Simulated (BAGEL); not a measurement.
**C3H7N (SMILES C/C=N\C): HF/STO-3G (density fitting with qzvpp-jkfit)**

Aim: the vertical singlet–triplet gap of C3H7N at HF/STO-3G (density fitting with qzvpp-jkfit), from 2 runs. 

The results are computed with BAGEL 1.2.2.

1 further run of the same task is left out (set aside as unsound or not needed).

## (1) Starting point

C3H7N: 11 atoms, total charge 0, spin state singlet. SMILES: `C/C=N\C`. Geometry: relaxed at GFN2-xTB.

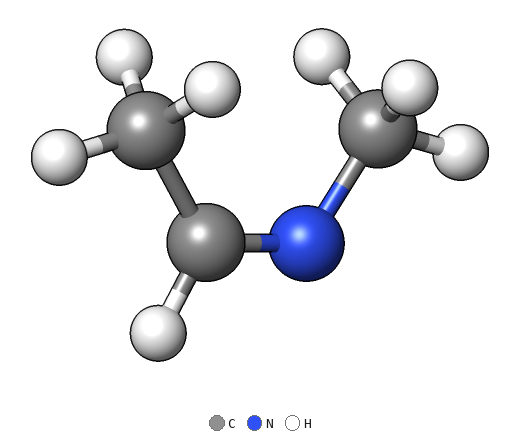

Viewed from a chosen angle; carbon grey, nitrogen blue, hydrogen white.

## (2) The energy at HF/STO-3G (density fitting with qzvpp-jkfit)

File input.json:

```json
{ "bagel" : [

{
  "title" : "molecule",
  "basis" : "sto-3g",
  "df_basis" : "qzvpp-jkfit",
  "angstrom" : true,
  "geometry" : [
    { "atom" : "C", "xyz" : [      -0.991580,       0.964180,      -0.119950 ] },
    { "atom" : "C", "xyz" : [      -0.901300,      -0.453860,       0.358010 ] },
    { "atom" : "N", "xyz" : [       0.121020,      -1.183730,       0.389340 ] },
    { "atom" : "C", "xyz" : [       1.390580,      -0.687510,      -0.065050 ] },
    { "atom" : "H", "xyz" : [      -0.671550,       1.024080,      -1.161020 ] },
    { "atom" : "H", "xyz" : [      -2.002990,       1.348420,      -0.033900 ] },
    { "atom" : "H", "xyz" : [      -0.317640,       1.593630,       0.462650 ] },
    { "atom" : "H", "xyz" : [      -1.815510,      -0.911750,       0.720390 ] },
    { "atom" : "H", "xyz" : [       1.709550,       0.188240,       0.508160 ] },
    { "atom" : "H", "xyz" : [       2.124600,      -1.482240,       0.061420 ] },
    { "atom" : "H", "xyz" : [       1.354810,      -0.399470,      -1.120050 ] }
  ]
},

{ "title" : "hf" },

{ "title" : "print", "file" : "orbitals.molden", "orbitals" : true }

]}
```

Launch:

```
$ BAGEL_NUM_THREADS=1 BAGEL input.json > input.out
```

Standard output:

```text
* using 1 threads per process

  ===============================================================
  ===============================================================

  *** Geometry ***

  { "atom" : "C", "xyz" : [     -1.873815,      1.822036,     -0.226673 ] },
  { "atom" : "C", "xyz" : [     -1.703210,     -0.857671,      0.676541 ] },
  { "atom" : "N", "xyz" : [      0.228695,     -2.236926,      0.735746 ] },
  { "atom" : "C", "xyz" : [      2.627815,     -1.299206,     -0.122927 ] },
  { "atom" : "H", "xyz" : [     -1.269046,      1.935231,     -2.194010 ] },
  { "atom" : "H", "xyz" : [     -3.785103,      2.548145,     -0.064062 ] },
  { "atom" : "H", "xyz" : [     -0.600253,      3.011524,      0.874282 ] },
  { "atom" : "H", "xyz" : [     -3.430817,     -1.722958,      1.361340 ] },
  { "atom" : "H", "xyz" : [      3.230581,      0.355722,      0.960283 ] },
  { "atom" : "H", "xyz" : [      4.014912,     -2.801028,      0.116067 ] },
  { "atom" : "H", "xyz" : [      2.560220,     -0.754889,     -2.116588 ] },

  Number of auxiliary basis functions:      428

  Since a DF basis is specified, we compute 2- and 3-index integrals:
    o Being stored without compression. Storage requirement is 0.002 GB

  Number of basis functions:       27
  Number of electrons      :       32

    * METHOD: MOLECULE                             0.13

  *** RHF ***

  === Nuclear Repulsion ===
   121.2973991138

      * DIIS with orbital gradients will be used.

  === RHF iteration (sto-3g) ===
      0       -169.92083912          0.01691451           0.01
      1       -169.97186354          0.00893153           0.01
      2       -169.98694013          0.00152175           0.01
      3       -169.98789889          0.00041308           0.01
      4       -169.98798573          0.00017105           0.01
      5       -169.98800382          0.00001346           0.01
      6       -169.98800390          0.00000300           0.01
      7       -169.98800391          0.00000049           0.01
      8       -169.98800391          0.00000013           0.01
      9       -169.98800391          0.00000004           0.01
     10       -169.98800391          0.00000002           0.01
     11       -169.98800391          0.00000000           0.01
    * SCF iteration converged.

    * Permanent dipole moment:
           (   -0.012096,    -0.689927,     0.245593) a.u.

    * METHOD: HF                                   0.18

    * METHOD: PRINT                                0.00

  ===============================================================
```

Run time: 0.54 s. Hardware: 1 thread of AMD EPYC 7B13 (Zen 3), shared host; peak memory 0.08 GiB.

## (3) The triplet at the same level

File calc.json:

```json
{ "bagel": [

{
  "title": "molecule",
  "basis": "sto-3g",
  "df_basis": "qzvpp-jkfit",
  "angstrom": true,
  "geometry": [
    { "atom": "C", "xyz": [      -0.991580,       0.964180,      -0.119950 ] },
    { "atom": "C", "xyz": [      -0.901300,      -0.453860,       0.358010 ] },
    { "atom": "N", "xyz": [       0.121020,      -1.183730,       0.389340 ] },
    { "atom": "C", "xyz": [       1.390580,      -0.687510,      -0.065050 ] },
    { "atom": "H", "xyz": [      -0.671550,       1.024080,      -1.161020 ] },
    { "atom": "H", "xyz": [      -2.002990,       1.348420,      -0.033900 ] },
    { "atom": "H", "xyz": [      -0.317640,       1.593630,       0.462650 ] },
    { "atom": "H", "xyz": [      -1.815510,      -0.911750,       0.720390 ] },
    { "atom": "H", "xyz": [       1.709550,       0.188240,       0.508160 ] },
    { "atom": "H", "xyz": [       2.124600,      -1.482240,       0.061420 ] },
    { "atom": "H", "xyz": [       1.354810,      -0.399470,      -1.120050 ] }
  ]
},

{ "title": "uhf", "charge": 0, "nopen": 2 },

{ "title": "print", "file": "orbitals.molden", "orbitals": true }

]}
```

Launch:

```
$ BAGEL_NUM_THREADS=1 BAGEL calc.json > calc.out
```

Standard output:

```text
* using 1 threads per process

  ===============================================================
  ===============================================================

  *** Geometry ***

  { "atom" : "C", "xyz" : [     -1.873815,      1.822036,     -0.226673 ] },
  { "atom" : "C", "xyz" : [     -1.703210,     -0.857671,      0.676541 ] },
  { "atom" : "N", "xyz" : [      0.228695,     -2.236926,      0.735746 ] },
  { "atom" : "C", "xyz" : [      2.627815,     -1.299206,     -0.122927 ] },
  { "atom" : "H", "xyz" : [     -1.269046,      1.935231,     -2.194010 ] },
  { "atom" : "H", "xyz" : [     -3.785103,      2.548145,     -0.064062 ] },
  { "atom" : "H", "xyz" : [     -0.600253,      3.011524,      0.874282 ] },
  { "atom" : "H", "xyz" : [     -3.430817,     -1.722958,      1.361340 ] },
  { "atom" : "H", "xyz" : [      3.230581,      0.355722,      0.960283 ] },
  { "atom" : "H", "xyz" : [      4.014912,     -2.801028,      0.116067 ] },
  { "atom" : "H", "xyz" : [      2.560220,     -0.754889,     -2.116588 ] },

  Number of auxiliary basis functions:      428

  Since a DF basis is specified, we compute 2- and 3-index integrals:
    o Being stored without compression. Storage requirement is 0.002 GB

  Number of basis functions:       27
  Number of electrons      :       32

    * METHOD: MOLECULE                             0.13

  *** Open-shell HF ***

  === Nuclear Repulsion ===
   121.2973991138

      * DIIS with orbital gradients will be used.

  === UHF iteration (sto-3g) ===
      0       -169.76984721          0.02701134           0.02
      1       -169.84037453          0.01082887           0.02
      2       -169.85440783          0.00482215           0.02
      3       -169.85791798          0.00235191           0.02
      4       -169.85929634          0.00061104           0.02
      5       -169.85944503          0.00025019           0.02
      6       -169.85948233          0.00010182           0.02
      7       -169.85948835          0.00002437           0.02
      8       -169.85948882          0.00000491           0.02
      9       -169.85948887          0.00000214           0.02
     10       -169.85948890          0.00000104           0.02
     11       -169.85948890          0.00000049           0.02
     12       -169.85948891          0.00000031           0.02
     13       -169.85948891          0.00000024           0.02
     14       -169.85948891          0.00000021           0.02
     15       -169.85948891          0.00000019           0.02
     16       -169.85948891          0.00000014           0.02
     17       -169.85948891          0.00000005           0.02
     18       -169.85948891          0.00000002           0.02
     19       -169.85948891          0.00000001           0.02
     20       -169.85948891          0.00000001           0.02
    * SCF iteration converged.

    * S^2 (UHF) is 2.0070

    * Permanent dipole moment:
           (   -0.420763,    -0.077695,     0.119040) a.u.

    * METHOD: UHF                                  0.47

    * METHOD: PRINT                                0.00

  ===============================================================
```

Run time: 0.83 s. Hardware: 1 thread of AMD EPYC 7B13 (Zen 3), shared host; peak memory 0.08 GiB.

## (4) What came out

At HF/STO-3G (density fitting with qzvpp-jkfit):

| quantity | value |
| --- | --- |
| singlet: total energy | -169.98800 Eh |
| singlet: dipole moment | 1.86 D |
| singlet: HOMO energy | -8.57 eV |
| singlet: LUMO energy | 8.26 eV |
| singlet: HOMO–LUMO gap | 16.83 eV |
| triplet: total energy | -169.85949 Eh |
| triplet: dipole moment | 1.13 D |
| triplet: ⟨S²⟩ | 2.007 |
| vertical energy of the triplet above the singlet | 3.497 eV |

What this shows: At this shape the triplet lies 3.50 eV (337 kJ/mol) above the singlet. In a minimal basis such a difference can be off by several eV, whatever the method.
